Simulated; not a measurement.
# doublet [C6H12]+: levels of theory compared

Wanted: a comparison of 6 runs (UHF/3-21G, UB3LYP/6-31G*, UBLYP/6-31G*, UPBE/6-31G*, USVWN5/6-31G*, UCCSD(T)/6-31G*) of doublet [C6H12]+. 

Program for the calculation: unnamed code.

28 further runs of the same task are left out: 28 set aside as unsound or not needed. Runs told in other sessions of the task aren't counted.

### Step 1. The structure to begin with

[C6H12]+: 18 atoms, total charge +1, spin state doublet. As SMILES of the parent species, `C/C=C(/C)CC`. The coordinates come from a PBE0-D4/def2-TZVP relaxation. This is one conformer, not always the lowest. That shape belongs to the parent species and isn't relaxed for this state.

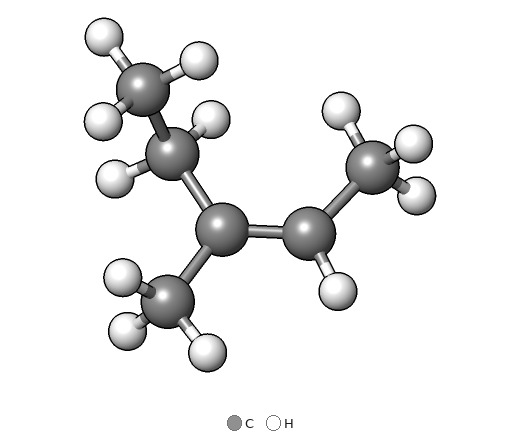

The structure, seen from a chosen angle (carbon grey, hydrogen white).

### Step 2. A single-point energy at UHF/3-21G (run 1)

The input, input.yaml:

```yaml
crystal:
  periodic: [false, false, false]
  atoms:
    - {symbol: C, position_ang: [1.207400, 1.766300, 0.878130]}
    - {symbol: C, position_ang: [1.349460, 0.448920, 0.194670]}
    - {symbol: C, position_ang: [0.398970, -0.257520, -0.418230]}
    - {symbol: C, position_ang: [0.709120, -1.582280, -1.043900]}
    - {symbol: C, position_ang: [-1.036960, 0.176760, -0.515730]}
    - {symbol: C, position_ang: [-1.915700, -0.451790, 0.562490]}
    - {symbol: H, position_ang: [1.881930, 2.509940, 0.441000]}
    - {symbol: H, position_ang: [0.193250, 2.163380, 0.829630]}
    - {symbol: H, position_ang: [1.479400, 1.685270, 1.935850]}
    - {symbol: H, position_ang: [2.351730, 0.023700, 0.213490]}
    - {symbol: H, position_ang: [0.074920, -2.375120, -0.633130]}
    - {symbol: H, position_ang: [1.750320, -1.868680, -0.888130]}
    - {symbol: H, position_ang: [0.517170, -1.557920, -2.122300]}
    - {symbol: H, position_ang: [-1.423260, -0.104730, -1.501900]}
    - {symbol: H, position_ang: [-1.116370, 1.264390, -0.456970]}
    - {symbol: H, position_ang: [-2.961120, -0.158530, 0.439640]}
    - {symbol: H, position_ang: [-1.589200, -0.139170, 1.556930]}
    - {symbol: H, position_ang: [-1.871050, -1.542940, 0.528420]}
basis:
  gaussian:
    orbitals: 3-21G.json
magnetization:
  spin_polarized: true
  initial_magnetization: 1
output: {orbitals: {seedname: orbitals}}
total_charge: 1
hamiltonian:
  xc: hf
accuracy: high
```

The basis set 3-21G is read from a file made from the Basis Set Exchange's data (not shown).

Run with:

```
$ dft run input.yaml --threads 1 --pin off --max-ram 3480MiB --events-out events.jsonl --progress --plain --runs-dir runs
```

Standard output:

```text
Warning: RAYON_NUM_THREADS=1 ignored (pool sized by the plan → 1); use --threads N
Functional definition: HF
  name "HF"
  exchange = exact_x
  correlation = 0
1979 factors; integrals over basis functions are off by at most 1.2e-8 eV
mean field evaluation 1: about -6325.5552 eV, gradient 2.4e1 eV
mean field evaluation 2: about -6326.1137 eV, gradient 2.4e1 eV
mean field evaluation 4: about -6329.4334 eV, gradient 2.5e0 eV
mean field evaluation 8: about -6329.5180 eV, gradient 1.3e-1 eV
mean field evaluation 16: about -6329.5184 eV, gradient 1.3e-7 eV
mean field -6329.51844579 eV, -232.6055125811 hartree, gradient 2.3e-8 eV, S^2 0.755303; 0 other end points of the search recorded, 0 dependent functions left out
reference -6329.51844579 eV, -232.6055125811 hartree; 24, 23 occupied and 54, 55 virtual orbitals, 1979 factors
Total energy: -6329.51844579 eV, -232.6055125811 hartree
```

It took 2.1 s on 1 thread of Arm Neoverse V2, shared host; peak memory 0.29 GiB.

### Step 3. The energy at UB3LYP/6-31G(d) (spherical functions) (run 2)

The input, molecule.yaml:

```yaml
crystal:
  periodic: [false, false, false]
  atoms:
    - {symbol: C, position_ang: [1.207400, 1.766300, 0.878130]}
    - {symbol: C, position_ang: [1.349460, 0.448920, 0.194670]}
    - {symbol: C, position_ang: [0.398970, -0.257520, -0.418230]}
    - {symbol: C, position_ang: [0.709120, -1.582280, -1.043900]}
    - {symbol: C, position_ang: [-1.036960, 0.176760, -0.515730]}
    - {symbol: C, position_ang: [-1.915700, -0.451790, 0.562490]}
    - {symbol: H, position_ang: [1.881930, 2.509940, 0.441000]}
    - {symbol: H, position_ang: [0.193250, 2.163380, 0.829630]}
    - {symbol: H, position_ang: [1.479400, 1.685270, 1.935850]}
    - {symbol: H, position_ang: [2.351730, 0.023700, 0.213490]}
    - {symbol: H, position_ang: [0.074920, -2.375120, -0.633130]}
    - {symbol: H, position_ang: [1.750320, -1.868680, -0.888130]}
    - {symbol: H, position_ang: [0.517170, -1.557920, -2.122300]}
    - {symbol: H, position_ang: [-1.423260, -0.104730, -1.501900]}
    - {symbol: H, position_ang: [-1.116370, 1.264390, -0.456970]}
    - {symbol: H, position_ang: [-2.961120, -0.158530, 0.439640]}
    - {symbol: H, position_ang: [-1.589200, -0.139170, 1.556930]}
    - {symbol: H, position_ang: [-1.871050, -1.542940, 0.528420]}
basis:
  gaussian:
    orbitals: 6-31G_st_-spherical.json
total_charge: 1
magnetization:
  spin_polarized: true
  initial_magnetization: 1
hamiltonian:
  xc: {name: B3LYP}
accuracy: high
output: {orbitals: {seedname: orbitals}}
```

The basis set 6-31G* is read from a file made from the Basis Set Exchange's data (not shown).

Run with:

```
$ dft run molecule.yaml --threads 1 --pin off --max-ram 3480MiB --events-out events.jsonl --progress --plain --runs-dir runs
```

Standard output:

```text
Warning: RAYON_NUM_THREADS=1 ignored (pool sized by the plan → 1); use --threads N
Functional definition: B3LYP
  name "B3LYP"
  parameter a0 = 0.2
  parameter ax = 0.72
  parameter ac = 0.81
  exchange = (1 - a0 - ax)*slater_x + ax*b88_x + a0*exact_x
  correlation = (1 - ac)*vwn_rpa_c + ac*lyp_c
2812 factors; integrals over basis functions are off by at most 4.4e-9 eV
mean field evaluation 1: about -6395.3034 eV, gradient 5.2e1 eV
mean field evaluation 2: about -6390.6983 eV, gradient 5.9e1 eV
mean field evaluation 4: about -6409.0130 eV, gradient 2.4e0 eV
mean field evaluation 8: about -6409.4044 eV, gradient 2.7e-1 eV
mean field evaluation 16: about -6409.4049 eV, gradient 4.8e-4 eV
mean field -6409.40485677 eV, -235.5412840357 hartree, gradient 4.5e-8 eV, S^2 0.751889; 0 other end points of the search recorded, 0 dependent functions left out
reference -6409.40489610 eV, -235.5412854811 hartree; 24, 23 occupied and 84, 85 virtual orbitals, 2812 factors
Total energy: -6409.40489610 eV, -235.5412854811 hartree
```

It took 25 s on 1 thread of Arm Neoverse V2, shared host; peak memory 0.66 GiB.

Runs 3 to 5 aren't shown in full; the table further down has their settings and results.

### Step 4. The energy at UCCSD(T)/6-31G(d) (spherical functions) (run 6)

The input, job.yaml:

```yaml
crystal:
  periodic: [false, false, false]
  atoms:
    - {symbol: C, position_ang: [1.207400, 1.766300, 0.878130]}
    - {symbol: C, position_ang: [1.349460, 0.448920, 0.194670]}
    - {symbol: C, position_ang: [0.398970, -0.257520, -0.418230]}
    - {symbol: C, position_ang: [0.709120, -1.582280, -1.043900]}
    - {symbol: C, position_ang: [-1.036960, 0.176760, -0.515730]}
    - {symbol: C, position_ang: [-1.915700, -0.451790, 0.562490]}
    - {symbol: H, position_ang: [1.881930, 2.509940, 0.441000]}
    - {symbol: H, position_ang: [0.193250, 2.163380, 0.829630]}
    - {symbol: H, position_ang: [1.479400, 1.685270, 1.935850]}
    - {symbol: H, position_ang: [2.351730, 0.023700, 0.213490]}
    - {symbol: H, position_ang: [0.074920, -2.375120, -0.633130]}
    - {symbol: H, position_ang: [1.750320, -1.868680, -0.888130]}
    - {symbol: H, position_ang: [0.517170, -1.557920, -2.122300]}
    - {symbol: H, position_ang: [-1.423260, -0.104730, -1.501900]}
    - {symbol: H, position_ang: [-1.116370, 1.264390, -0.456970]}
    - {symbol: H, position_ang: [-2.961120, -0.158530, 0.439640]}
    - {symbol: H, position_ang: [-1.589200, -0.139170, 1.556930]}
    - {symbol: H, position_ang: [-1.871050, -1.542940, 0.528420]}
basis:
  gaussian: {orbitals: 6-31G_st_-spherical.json}
total_charge: 1
magnetization: {spin_polarized: true, initial_magnetization: 1}
accuracy: high
correlation: {method: ccsd_t, frozen_orbitals: {C: 1, H: 0}}
scf: {omitted_lower_state_checks: [cluster_reference, increment]}
```

The basis set 6-31G* is read from a file made from the Basis Set Exchange's data (not shown).

Run with:

```
$ dft run job.yaml --threads 1 --pin off --max-ram 3480MiB --events-out events.jsonl --progress --plain --runs-dir runs
```

Standard output:

```text
Warning: RAYON_NUM_THREADS=1 ignored (pool sized by the plan → 1); use --threads N
[... 11 lines left out ...]
6 core orbitals not correlated: weight in the atoms' cores, before any rotation towards them, 1.000 or more for the frozen orbitals, at most 0.000 for the correlated occupied ones
[... 31 lines left out ...]
Total energy: -6387.58876598 eV, -234.7395574864 hartree
Checks for a lower state left out: cluster_reference, increment
```

Wall time 5.8 min (1 thread of Arm Neoverse V2, shared host); peak memory 2.5 GiB.

### Step 5. All runs side by side

| run | level | frozen core orbitals | energy (Eh) | HOMO energy (eV) | LUMO energy (eV) | ⟨S²⟩ | wall time |
| --- | --- | --- | --- | --- | --- | --- | --- |
| 1 | UHF/3-21G | – | -232.605513 | -16.74 | -6.18 | 0.755 | 2.1 s |
| 2 | UB3LYP/6-31G* (spherical functions) | – | -235.541285 | -13.40 | -10.67 | 0.752 | 25 s |
| 3 | UBLYP/6-31G* (spherical functions) | – | -235.386367 | -12.13 | -11.19 | 0.752 | 18 s |
| 4 | UPBE/6-31G* (spherical functions) | – | -235.194023 | -12.33 | -11.31 | 0.752 | 20 s |
| 5 | USVWN5/6-31G* (spherical functions) | – | -233.273319 | -12.27 | -11.56 | 0.751 | 12 s |
| 6 | UCCSD(T)/6-31G* (spherical functions) | 6 | -234.739557 | – | – | 0.756 | 5.8 min |

### Step 6. Outcome

```
                                          quantity          value
                               run 6: total energy  -234.73956 Eh
run 6: correlation energy (6 core orbitals frozen)     -834.1 mEh
                             run 6: (T) correction     -24.02 mEh
          run 6: ⟨S²⟩ of the reference determinant          0.756
                              run 6: T1 diagnostic          0.016
```

In words: Totals of different functionals can't be ranked against each other. All runs together took 7.1 min, the longest 5.8 min.
